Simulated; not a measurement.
Run report: CH₁₁NSi₂, molecular dynamics

CH₁₁NSi₂, set up with UKS BHLYP/6-31G.

It belongs to a series of runs on one base structure; here: dynamics from the start.

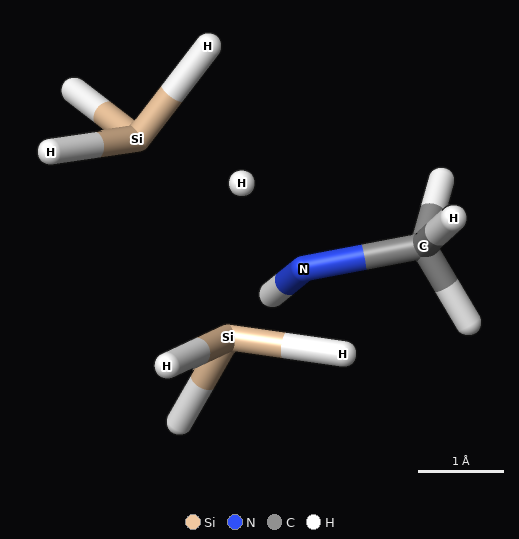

Figure 1. The input geometry (stick view, seen at a tilt).

### Input
```yaml
crystal:
  periodic: [false, false, false]
  atoms:
    - { symbol: Si, position_ang: [-0.9412, 0.4006, 1.048] }
    - { symbol: "N", position_ang: [0.1076, 0.7837, -0.7667] }
    - { symbol: C, position_ang: [-0.3962, 0.4121, -2.0706] }
    - { symbol: H, position_ang: [-0.7657, 1.8238, 1.3317] }
    - { symbol: H, position_ang: [-1.5038, -0.053, 2.3548] }
    - { symbol: H, position_ang: [-2.0451, 0.0059, 0.1755] }
    - { symbol: H, position_ang: [0.8715, -0.1331, -0.1681] }
    - { symbol: Si, position_ang: [1.1073, -1.1552, 1.3862] }
    - { symbol: H, position_ang: [0.6222, 1.657, -0.8194] }
    - { symbol: H, position_ang: [-0.9344, -0.5301, -1.9746] }
    - { symbol: H, position_ang: [0.4053, 0.2863, -2.8058] }
    - { symbol: H, position_ang: [-1.0888, 1.1735, -2.4421] }
    - { symbol: H, position_ang: [1.0864, -2.4324, 0.6522] }
    - { symbol: H, position_ang: [2.5136, -0.7052, 1.3098] }
    - { symbol: H, position_ang: [0.9615, -1.5341, 2.7891] }
magnetization:
  spin_polarized: true
basis:
  gaussian: { orbitals: "6-31G" }
hamiltonian:
  xc: bhlyp
md:
  timestep: 0.5
  n_steps: 150
  ensemble: nve
  temperature: 100.0
  initial_velocities: maxwell_boltzmann
  seed: 319083
```

Run on 1 CPU thread, shared host.

Run as:
```bash
dft run input.yaml --threads 1 --pin off --max-ram 2048MiB --backend cpu --events-out ev --progress --plain --runs-dir out
```

### The program's output
```
Error: YAML parse error: error: line 24 column 7: hamiltonian.xc: unknown variant `bhlyp`, expected one of `lda`, `lda-pw`, `pw92`, `pbe`, `pbesol`, `rpbe`, `revpbe`, `blyp`, `pbe0`, `revpbe0`, `b3lyp`, `b3lyp5`, `hse06`, `wpbeh`, `hiss`, `lc_wpbe`, `cam_b3lyp`, `hf`, `r2scan`, `r2scanh`, `r2scan0`, `r2scan50`
  --> <input>:24:7
   |
22 |   gaussian: { orbitals: "6-31G" }
23 | hamiltonian:
24 |   xc: bhlyp
   |       ^ hamiltonian.xc: unknown variant `bhlyp`, expected one of `lda`, `lda-pw`, `pw92`, `pbe`, `pbesol`, `rpbe`, `revpbe`, `blyp`, `pbe0`, `revpbe0`, `b3lyp`, `b3lyp5`, `hse06`, `wpbeh`, `hiss`, `lc_wpbe`, `cam_b3lyp`, `hf`, `r2scan`, `r2scanh`, `r2scan0`, `r2scan50`
25 | md:
26 |   timestep: 0.5
   |
```

### Outcome

```tsv
quantity	value
outcome	refused by the program
```

The program refused the input: “YAML parse error: error: line 24 column 7: hamiltonian.xc: unknown variant `bhlyp`, expected one of `lda`, `lda-pw`, `pw92`, `pbe`, `pbesol`, `rpbe`, `revpbe`, `blyp`, `pbe0`, `revpbe0`, `b3lyp`, `b3lyp5`, `hse06`, `wpbeh`, `hiss`, `lc_wpbe`, `cam_b3lyp`, `hf`, `r2scan`, `r2scanh`, `r2scan0`, `r2scan50` --> …”

Run time: the BHLYP/6-31G dynamics run behind this (15 atoms in its input) lasted 0.01 s of wall time on one thread (processor not recorded). The program was a development build.
